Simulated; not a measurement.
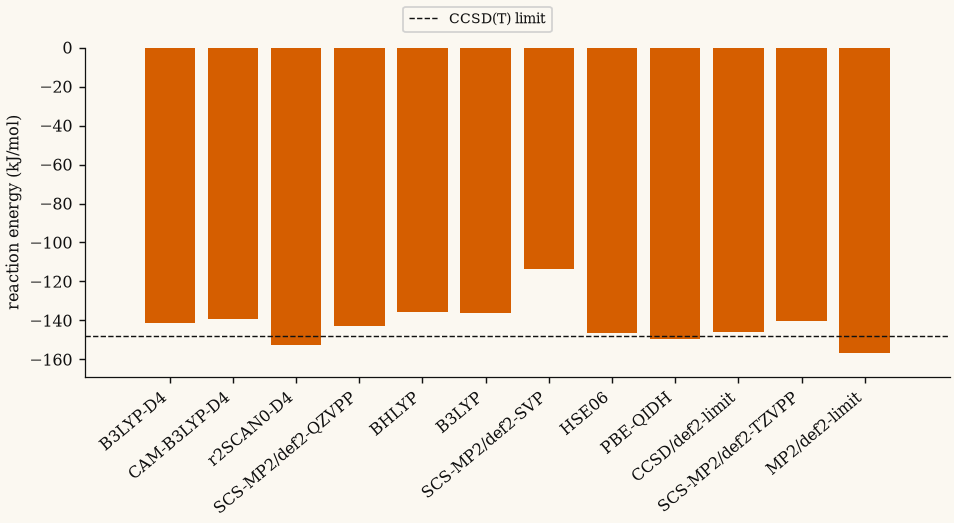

Electronic reaction energy of C₂H₇ClOSi (CCO[SiH2]Cl) → C₂H₇ClOSi (C[Si](C)(O)Cl) (SMILES in brackets) at several levels (functionals in def2-TZVPP unless a basis is named), isolated molecules at PBE0-D4 triple-zeta geometries, minima by their frequencies, no zero-point or thermal terms. The line is frozen-core CCSD(T) at the basis limit (MP2 extrapolated from triple and quadruple zeta, plus CCSD(T) less MP2 in a smaller set). PBE-QIDH holds a correlation term that converges slowly with the basis, so part of the distance to the limit is basis error. No dispersion term is added to BHLYP, B3LYP, HSE06 and PBE-QIDH. The distance of SCS-MP2/def2-QZVPP, SCS-MP2/def2-SVP and SCS-MP2/def2-TZVPP to the limit includes basis error. The limit lies 4.2 kJ/mol from CCSD(T)/def2-TZVPP, so the line itself is uncertain by a part of that.

Which level comes closest to the line (CCSD(T) limit), and which misses most?

Answer. Closest HSE06 (−146.4 kJ/mol), against −147.8 kJ/mol; farthest SCS-MP2/def2-SVP (−113.6 kJ/mol).

What range do the values span, the line included?

Answer. From −156.6 kJ/mol (MP2/def2-limit) to −113.6 kJ/mol (SCS-MP2/def2-SVP).

Known limits of this run: one conformer of each flexible molecule.
